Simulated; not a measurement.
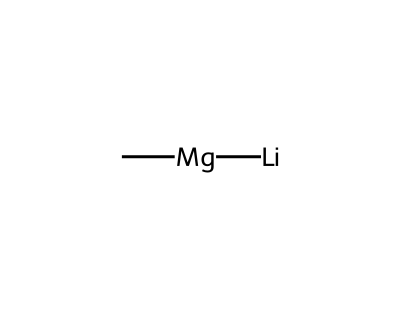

Simulated data, not a measurement (program: the program).

A structural formula.

Transcribe the drawing into SMILES.

[Li][Mg][CH3]

What is the molecular formula?

CH3LiMg.

Cost: the PBE0-D4/def2-TZVP relaxation behind this (6 atoms in its input) took 7 s of wall time on 2 threads of Arm Neoverse V1. The host was shared with other jobs. The program was a development build.
